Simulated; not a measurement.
Zr₃Ti₂C₅: band-structure calculation

The run: band-structure calculation of Zr₃Ti₂C₅ (10 atoms in the cell). Method and program: DFT r2SCAN, scalar-relativistic, plane waves, PAW, no spin polarisation.

The structure was made by a generator, so it may or may not be a known phase.

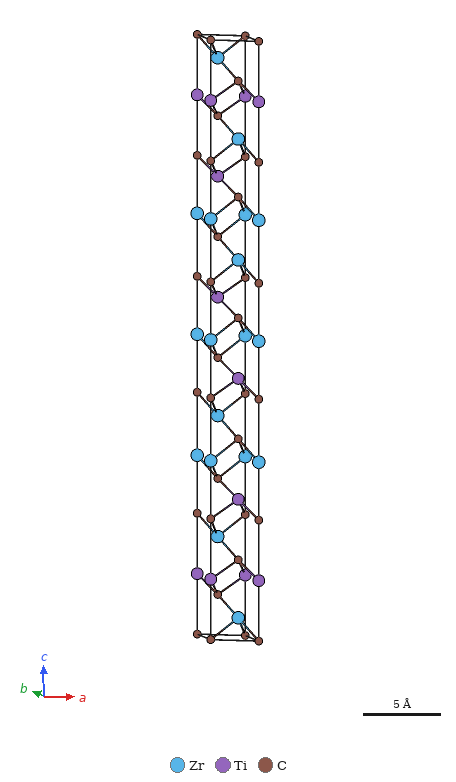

The input geometry (ball-and-stick view of the cell 3 times as large as that of the calculation, set on its symmetry axes, seen slightly off an axis). An atom can appear more than once, as a periodic image. Near neighbours in the periodic cell (some may lie outside the picture): Zr has 6 C at 2.32 Å; Ti has 6 C at 2.23 Å; C has 3 Ti at 2.23 Å and 3 Zr at 2.32 Å; C has 6 Zr at 2.32 Å.

Input
```yaml
crystal:
  lattice:
    - [1.6182530744, 0.9342988315, 13.1385385012]
    - [-1.6182530744, 0.9342988315, 13.1385385012]
    - [0.0, -1.8685977129, 13.1385384976]
  atoms:
    - { symbol: Zr, position: [0.70168, 0.70168, 0.70168] }
    - { symbol: Zr, position: [0.29832, 0.29832, 0.29832] }
    - { symbol: Zr, position: [0.5, 0.5, 0.5] }
    - { symbol: Ti, position: [0.899161, 0.899161, 0.899161] }
    - { symbol: Ti, position: [0.100839, 0.100839, 0.100839] }
    - { symbol: C, position: [0.403307, 0.403307, 0.403307] }
    - { symbol: C, position: [0.0, 0.0, 0.0] }
    - { symbol: C, position: [0.596693, 0.596693, 0.596693] }
    - { symbol: C, position: [0.201635, 0.201635, 0.201635] }
    - { symbol: C, position: [0.798365, 0.798365, 0.798365] }
basis:
  ecutwfc: 500
kpoints:
  mp_grid: { grid: [12, 12, 12] }
  band_path:
    path:
      - [[0.0, 0.0, 0.0], [0.5, 0.5, 0.5], [0.82996212, 0.17003788, 0.5]]
      - [[0.5, -0.17003788, 0.17003788], [0.5, 0.0, 0.0], [0.0, 0.0, 0.0], [0.33501894, -0.33501894, 0.0]]
      - [[0.66498106, 0.0, 0.33501894], [0.5, 0.0, 0.5], [0.0, 0.0, 0.0]]
    npoints: 14
hamiltonian:
  xc: r2scan
scf:
  occupations: { method: gaussian, width: 0.1 }
  n_extra_bands: 25
output:
  forces: true
  stress: true
  eigenvalues: true
  populations: true
  dos: { projected: true, de: 0.02, nscf_kmesh: { grid: [15, 15, 15] } }
  bader: true
  write_density: true
  write_potential: true
  elf: true
  volumetric_format: npy
```

Launched with:
```bash
dft run input.yaml --threads 4 --pin off --max-ram 8192MiB --backend cpu --events-out ev --progress --plain --runs-dir out
```

Output
```
basis.fft_grid_basis auto: the FFT boxes are laid along the combinations [[1, -1, 0], [0, 1, 0], [0, -1, 1]] of the cell's own vectors, 3.237, 13.271 and 3.237 Å long. The dense box has 24×100×24 points. Along the cell's own vectors, as sized, it would have 100×100×100, 17.36 times as many. Of the 12 symmetry operations that the crystal satisfies within crystal.symmetry.tolerance (time reversal apart; of a slab, those that keep its plane) the dense box along the cell's own vectors carries 12, and the one as laid loses 8 of those. basis.fft_grid_basis: typed keeps the cell's own vectors: state it where this run's energies or levels are differenced outside the engine with another run's, or held beside a run that keeps those vectors. Those combinations have planes normal to reciprocal vector 3, as the cell's own vectors have. Each planar average written beside output.write_density, output.write_potential has a row for each plane of the box: 24. The volumetric files lie along those combinations, not along the cell's own vectors: a cube or XSF file states them, and fields.json those of NumPy files.
scf.n_extra_bands = 25 over 40 filled bands (N_el = 80.0): the run solves 65 bands
Engine: dft, x86_64-unknown-linux-gnu
Pseudopotentials: kind: paw
Pseudopotential: Zr, paw, valence charge 12, recommended cutoff 500 eV (meta_gga), Zr.paw
Pseudopotential: Ti, paw, valence charge 12, recommended cutoff 500 eV (meta_gga), Ti.paw
Pseudopotential: C, paw, valence charge 4, recommended cutoff 500 eV (meta_gga), C.paw
Functional definition: r2SCAN
  parameter k0 = 0.174
  parameter k1 = 0.065
  parameter a1 = 4.9479
  exchange = r2scan_x(k0 = k0, k1 = k1, a1 = a1)
  correlation = r2scan_c
Crystal: 10 atoms, lattice volume = 119.187 Å³
Basis set: ecut = 500 eV, 2999 PW (Γ), FFT grids on a1−a2, a2, −a2+a3, exchange–correlation on 96×400×96 points (64 copies of the dense FFT grid, shifted against one another)
Bands: 65, of which v1, the nominal top of the filled ones, is band 40 counted from 1 (39 counted from 0)
Symmetry: 12 space group operations
Space group: R-3m (ITA 166), of the structure as read, at distance tolerance 4.9e-5 Å
k-points: 189 of 1728
Non-local potential: Zr, projectors of the file, l = 0: 3, l = 1: 2, l = 2: 2, l = 3: 2
Non-local potential: Ti, projectors of the file, l = 0: 3, l = 1: 2, l = 2: 3, l = 3: 1
Non-local potential: C, projectors of the file, l = 0: 2, l = 1: 2, l = 2: 1
PAW form: soft (Blöchl's): semilocal exchange-correlation on the pseudo side does not see the compensation charge
PAW frozen core: Zr, regenerated for the run's functional (the file was generated under x = pbe(κ = 0.804, μ = 0.2195149727645171), c = pbe(β = 0.06672455060314922))
PAW frozen core: Ti, regenerated for the run's functional (the file was generated under x = pbe(κ = 0.804, μ = 0.2195149727645171), c = pbe(β = 0.06672455060314922))
PAW frozen core: C, regenerated for the run's functional (the file was generated under x = pbe(κ = 0.804, μ = 0.2195149727645171), c = pbe(β = 0.06672455060314922))
PAW one-centre angular grid: Zr, 590 points (default); XC on 160 Gauss nodes
PAW one-centre angular grid: Ti, 590 points (default); XC on 160 Gauss nodes
PAW one-centre angular grid: C, 302 points (default); XC on 239 of its mesh's 2573 points in the sphere
Initial density: superposition of atomic densities (neutral atoms: chi_scale 0, normalization atom), corrected by the library's trained network
Initial wavefunctions: pseudopotential atomic-orbital guess
Functional: x = r2scan, c = r2scan; τ floored in thin density (d = 2e-4 eV/Å³)
SCF iter   1: F=—  HF=-18861.315787 eV  |F-HF|=—  |Δ(HF+E_count)|=         —  Δρ=1.51e-2  dr2=3.72e-1  dr2_τ=6.24e-1  ethr=1.77e-3  ⟨swp⟩=5.0  Hψ=46914  notcnv=0  defer=1288
preconditioner: auto → Kerker (q_TF=auto, 2.553 Å⁻¹)  [metal: Δε(μ)=0.006 eV  Ē_g=9.643 eV  σ=0.100 eV  W_gap=0.03  n_scr=40 (ndim 8)  ℏωp=21.5 eV  f_vac=0.000  D(μ)=1.09/eV (n_scr^D=4)]
SCF iter   2: F=—  HF=-18861.549096 eV  |F-HF|=—  |Δ(HF+E_count)|=   2.33e-1  Δρ=6.55e-3  dr2=4.39e-2  dr2_τ=7.04e-3  ethr=4.65e-4  ⟨swp⟩=2.0  Hψ=19184  notcnv=0  defer=3424
SCF iter   3: F=—  HF=-18861.550812 eV  |F-HF|=—  |Δ(HF+E_count)|=   1.72e-3  Δρ=3.69e-3  dr2=1.08e-2  dr2_τ=8.90e-4  ethr=5.49e-5  ⟨swp⟩=2.0  Hψ=12165  notcnv=0  defer=3424
SCF iter   4: F=—  HF=-18861.553896 eV  |F-HF|=—  |Δ(HF+E_count)|=   3.08e-3  Δρ=8.09e-4  dr2=8.25e-4  dr2_τ=8.36e-5  ethr=1.35e-5  ⟨swp⟩=2.2  Hψ=12072  notcnv=0  defer=3424
SCF iter   5: F=—  HF=-18861.554228 eV  |F-HF|=—  |Δ(HF+E_count)|=   3.32e-4  Δρ=2.69e-4  dr2=1.42e-4  dr2_τ=1.17e-5  ethr=1.03e-6  ⟨swp⟩=2.0  Hψ=12549  notcnv=0  defer=3424
SCF iter   6: F=—  HF=-18861.554271 eV  |F-HF|=—  |Δ(HF+E_count)|=   4.32e-5  Δρ=8.23e-5  dr2=2.32e-5  dr2_τ=1.02e-6  ethr=1.78e-7  ⟨swp⟩=2.0  Hψ=12638  notcnv=0  defer=3424
SCF iter   7: F=—  HF=-18861.554279 eV  |F-HF|=—  |Δ(HF+E_count)|=   7.67e-6  Δρ=2.40e-5  dr2=2.14e-6  dr2_τ=6.63e-8  ethr=2.90e-8  ⟨swp⟩=2.0  Hψ=14225  notcnv=0  defer=3424
SCF iter   8: F=—  HF=-18861.554279 eV  |F-HF|=—  |Δ(HF+E_count)|=   3.43e-7  Δρ=9.78e-6  dr2=3.97e-7  dr2_τ=2.65e-8  ethr=2.68e-9  ⟨swp⟩=2.0  Hψ=12673  notcnv=0  defer=3424
SCF iter   9: F=-18861.554279 eV  HF=-18861.554279 eV  |F-HF|=2.79e-8  |Δ(HF+E_count)|=   6.48e-9  Δρ=3.90e-6  dr2=5.61e-8  dr2_τ=1.23e-9  ethr=1.25e-10  ⟨swp⟩=13.9  Hψ=79928  notcnv=0
SCF 1 converged in 9 iterations: F = -18861.554279 eV  dr2 = 5.61e-8
  greatest PAW one-centre occupation: 1.000 electrons in one spin orbital (limit 2), on the Ti atom at site 4 (counted from 0), in its partial waves of l = 1
```

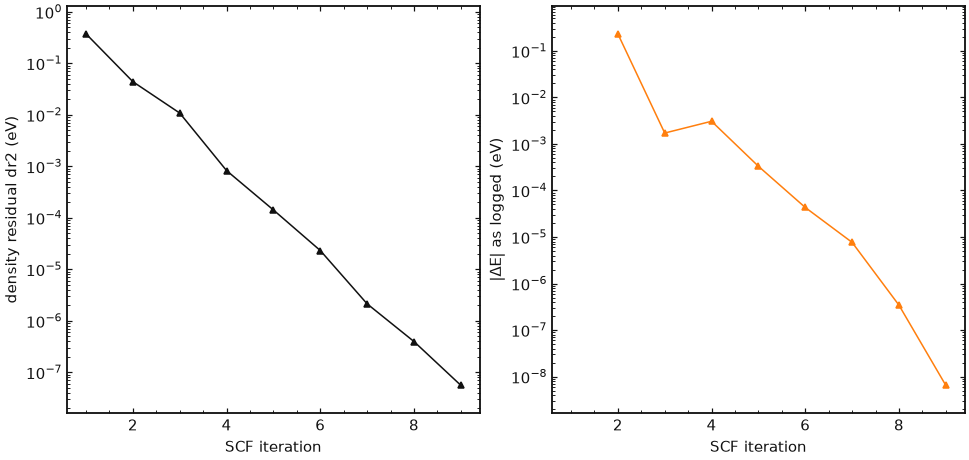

Convergence of the self-consistent field: density residual dr2 and size of the energy change against the SCF iteration. The residual falls at every step.

```
NSCF: frozen V_eff on 101 k-points
NSCF: frozen V_eff on 344 k-points
SCF converged after 9 iterations
Free energy (F): -18861.554279 eV
Harris-Foulkes:  -18861.554279 eV  (|F-HF|=2.79e-8)
Internal energy: -18861.548614 eV  (E = F + TS)
E sigma→0 (E₀):  -18861.551447 eV
Entropy (-TS):   -0.005666 eV (-0.567 meV/atom)
Fermi energy:    14.777244 eV
--- Per-component energies (eV) ---
  E_band       = -438.584859
  E_kinetic    = 1990.388590
  E_local      = -3409.042706  (includes V_loc(G=0)·N_el)
  E_nonlocal   = 372.182364
  E_hartree    = 1198.467520
  E_xc         = -898.561168
  E_vxc        = -1235.949802  (∫ρ·V_xc dr)
  E_paw        = -11522.915865  (= ΣΔE_a)
  E_vpaw       = -625.035331  (= ΣTr[D̂ρ^β])
  E_aug_tail   = 0.000242  (compensation charges beyond the density's cutoff)
  E_vtau       = 71.930536  (kinetic-family band-sum trace: ∫τ·v_τ [+ j·A + Jᵃ·Aᵃ] dr)
  E_ewald      = -6590.942584
  E_core_change = -1.125008  (= ΣΔE_core)
  E_smearing   = -0.005666  (= −TS)
  E_closure    = 0.000000  (closes the sum)
  Σ components = -18861.554279   (vs F -18861.554279, Δ=0.00e0)
--- Forces (eV/Å), atoms counted from 1 ---
  atom   1  Zr     0.00000000    -0.00000000     0.02100856
  atom   2  Zr     0.00000000     0.00000000    -0.02100856
  atom   3  Zr    -0.00000000     0.00000000     0.00000000
  atom   4  Ti     0.00000000     0.00000000    -0.00092197
  atom   5  Ti     0.00000000    -0.00000000     0.00092197
  atom   6  C      0.00000000     0.00000000    -0.02900182
  atom   7  C      0.00000000     0.00000000     0.00000000
  atom   8  C      0.00000000    -0.00000000     0.02900182
  atom   9  C      0.00000000     0.00000000    -0.02322939
  atom  10  C      0.00000000    -0.00000000     0.02322939
  max |Σ_I F_I| component: 1.04e-17 eV/Å
--- Stress (GPa, compression-positive) ---
       -0.144262       0.000000      -0.000000
        0.000000      -0.144262      -0.000000
        0.000000      -0.000000       0.038359
  P = ⅓ Tr σ = -0.0834 GPa (-0.834 kbar)
--- Band table (eV; the first three rows and the last of 189) ---
  k-point 0: bands = ["-44.4123", "-44.4123", "-34.9718", "-34.9559", "-34.9025", "-19.6319", "-19.6274", "-19.4863", "-19.4863", "-19.4863", "-19.4863", "-12.7071", "-12.5212", "-12.2399", "-12.0042", "-12.0042", "-11.9811", "-11.9811", "-11.9486", "-11.9486", "2.2837", "3.0923", "3.3064", "5.1022", "5.1522", "9.7472", "9.7568", "11.7941", "11.7941", "11.8737", "11.8737", "12.7798", "12.8337", "13.3271", "13.3271", "13.5094", "13.5094", "15.7383", "15.7383", "15.8439", "15.9013", "15.9013", "15.9890", "16.2548", "16.2548", "16.9136", "16.9136", "17.0597", "17.3431", "17.3431", "17.6554", "18.4941", "18.4941", "18.8086", "18.8086", "18.9607", "19.3088", "19.7737", "19.7737", "20.8221", "20.8221", "23.0395", "23.1957", "23.4699", "23.4699"]
  k-point 1: bands = ["-44.4107", "-44.4106", "-34.9653", "-34.9485", "-34.8968", "-19.6288", "-19.6246", "-19.5016", "-19.5015", "-19.4898", "-19.4897", "-12.6894", "-12.5087", "-12.2410", "-12.0643", "-12.0364", "-12.0168", "-12.0052", "-11.9979", "-11.9569", "2.4243", "3.1737", "3.4277", "5.0488", "5.1217", "9.7863", "9.8721", "11.7734", "11.8015", "12.0100", "12.0108", "12.2490", "12.6226", "13.1400", "13.3212", "13.6429", "13.6608", "14.7002", "15.0323", "15.0496", "15.8490", "16.0220", "16.2105", "16.3589", "16.6028", "17.1566", "17.1776", "17.4414", "17.6856", "17.9501", "17.9888", "18.3603", "18.4425", "18.6751", "19.0093", "19.2295", "19.3163", "19.5031", "19.5522", "21.1861", "21.2525", "22.7032", "23.1073", "23.1325", "23.7232"]
  k-point 2: bands = ["-44.4062", "-44.4061", "-34.9473", "-34.9283", "-34.8812", "-19.6202", "-19.6170", "-19.5432", "-19.5428", "-19.4991", "-19.4991", "-12.6418", "-12.4744", "-12.2803", "-12.2252", "-12.1670", "-12.1359", "-12.0509", "-12.0406", "-11.9824", "2.8174", "3.4138", "3.7312", "4.9455", "4.9811", "10.0390", "10.1253", "11.4561", "11.8708", "11.8815", "12.0161", "12.1862", "12.3178", "12.7926", "13.2404", "13.3853", "13.5335", "13.9098", "14.0846", "14.2668", "15.3516", "15.9340", "16.4045", "16.7624", "16.9197", "17.3868", "17.5256", "17.6756", "17.9947", "18.1126", "18.4403", "18.6300", "18.7806", "19.1567", "19.3769", "19.3805", "19.4767", "19.8314", "19.8611", "21.3838", "21.7570", "22.1164", "22.7332", "23.1188", "24.4733"]
  k-point 188: bands = ["-44.4123", "-44.4123", "-34.9718", "-34.9559", "-34.9025", "-19.6320", "-19.6273", "-19.4863", "-19.4863", "-19.4863", "-19.4863", "-12.7077", "-12.5202", "-12.2404", "-12.0042", "-12.0042", "-11.9811", "-11.9811", "-11.9486", "-11.9486", "2.4606", "2.5913", "4.1384", "4.1530", "5.6379", "9.1161", "11.1314", "11.1438", "11.6309", "11.6309", "12.3437", "12.3437", "12.5360", "12.5360", "14.4860", "14.5319", "14.6539", "14.6539", "14.7381", "14.7381", "15.9176", "15.9176", "16.1011", "16.1011", "16.6718", "16.8281", "17.4377", "17.4377", "17.8396", "18.0314", "18.0314", "18.2281", "18.2281", "18.4590", "18.5642", "18.5642", "19.0619", "19.0619", "19.8753", "21.7212", "21.7212", "22.1405", "22.7659", "22.7659", "23.7864"]
--- Löwdin populations: 10 sites ---
  site symbol       q [e]
     0     Zr     11.2055
     1     Zr     11.2055
     2     Zr     11.2249
     3     Ti     11.0320
     4     Ti     11.0320
     5      C      4.8211
     6      C      4.7708
     7      C      4.8211
     8      C      4.8216
     9      C      4.8216
  spilling = 0.003052 (of n_electrons = 80.000000)
--- Bader charges: 10 sites ---
  site symbol  charge [e]  shift [e]
     0     Zr      1.9795     0.0013
     1     Zr      1.9795     0.0013
     2     Zr      1.9786     0.0013
     3     Ti      1.8039     0.0010
     4     Ti      1.8039     0.0010
     5      C     -1.8930     0.0011
     6      C     -1.9765     0.0013
     7      C     -1.8929     0.0011
     8      C     -1.8915     0.0012
     9      C     -1.8915     0.0012
  estimated error of the sums over rays = 6.5e-4 e
```

File populations.tsv
```
# site	symbol	l	j	q
# orbitals = lowdin
# n_electrons = 80.000000
# spilling = 0.003052
0	Zr	0_4S	-	1.923156
0	Zr	0_5S	-	0.451295
0	Zr	1_4P	-	5.977064
0	Zr	2_4D	-	2.853949
1	Zr	0_4S	-	1.923156
1	Zr	0_5S	-	0.451295
1	Zr	1_4P	-	5.977064
1	Zr	2_4D	-	2.853949
2	Zr	0_4S	-	1.923952
2	Zr	0_5S	-	0.455479
2	Zr	1_4P	-	5.976502
2	Zr	2_4D	-	2.868926
3	Ti	0_3S	-	1.891815
3	Ti	0_4S	-	0.490519
3	Ti	1_3P	-	5.987074
3	Ti	2_3D	-	2.662567
4	Ti	0_3S	-	1.891815
4	Ti	0_4S	-	0.490519
4	Ti	1_3P	-	5.987074
4	Ti	2_3D	-	2.662567
5	C	0_2S	-	1.384697
5	C	1_2P	-	3.436370
6	C	0_2S	-	1.340597
6	C	1_2P	-	3.430159
7	C	0_2S	-	1.384697
7	C	1_2P	-	3.436370
8	C	0_2S	-	1.384959
8	C	1_2P	-	3.436634
9	C	0_2S	-	1.384959
9	C	1_2P	-	3.436634
```

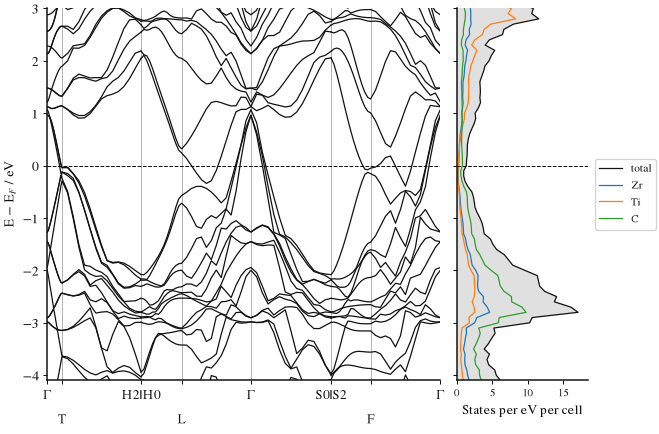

Band structure along Γ–T–H2|H0–L–Γ–S0|S2–F–Γ and density of states (projected on Löwdin-orthogonalised atomic shells), with energies from the Fermi level. Bands cross the Fermi level: a metal at this level of theory.

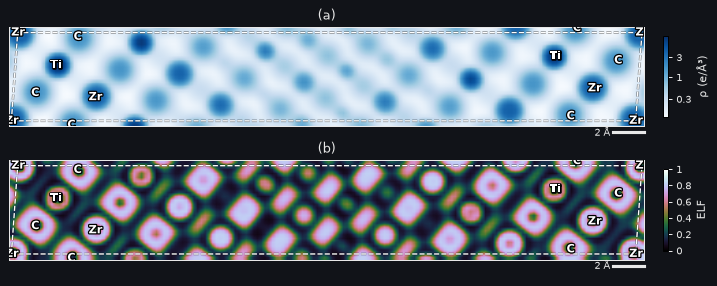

(a) valence charge density (pseudo); (b) electron localisation function on the (111) plane of the conventional cell. The section cuts through Zr, Ti and C sites. Ti–C (2.23 Å): ρ at the midpoint is about 0.46 e/Å³; the ELF is about 0.30 at the midpoint (a polar contact without a shared pair, in a metal). Zr–C (2.32 Å): ρ at the midpoint is about 0.47 e/Å³; the ELF peaks at about 0.80 in the valence shell of C, 0.7 Å from its nucleus, and drops to about 0.20 between the two atoms; no shared pair; the contact is polar. Away from the nuclei the density in this plane falls to 0.11 e/Å³ at its lowest. The strong features right at Zr and Ti lie inside the PAW spheres (semicore, d or f shells) and say nothing about bonding. In a PAW calculation such maps are meaningful between the atoms, not at the nuclei.

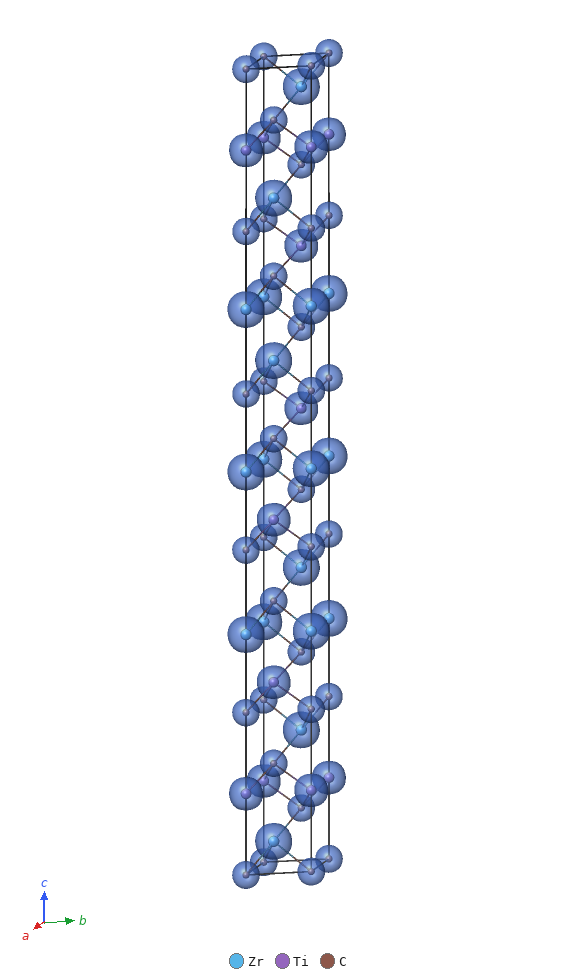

Isosurface of the valence pseudo-density at 1 e/Å³ (blue), seen slightly off an axis. Sticks mark near contacts. The outline is the cell set on symmetry axes. At this value the density breaks into separate islands; it holds about 55 % of the electrons treated as valence (semicore included). It is pinched off along the Ti–C (2.23 Å) and Zr–C (2.32 Å) contacts. On the grid the lowest density along these lines, outside the cores, is 0.46 e/Å³ (Ti–C, 2.23 Å) and 0.47 e/Å³ (Zr–C, 2.32 Å).

Summary

```json
{"quantity": "outcome", "value": "converged"}
{"quantity": "space group (tolerance 0.01 Å)", "value": "R-3m (166)"}
{"quantity": "electrons treated", "value": "80"}
{"quantity": "free energy", "value": "−18861.5543 eV"}
{"quantity": "Fermi energy", "value": "14.777 eV"}
{"quantity": "gap on the k-point mesh", "value": "none (metallic)"}
{"quantity": "pressure", "value": "−0.08 GPa"}
{"quantity": "largest force (length of the vector)", "value": "0.029 eV/Å"}
{"quantity": "hardware", "value": "4 threads of Intel Xeon @ 2.90GHz (Ice Lake), 192 GiB of memory available, shared host"}
{"quantity": "wall time", "value": "2.3 min (CPU time 8.7 min)"}
{"quantity": "peak memory", "value": "2.5 GiB"}
```
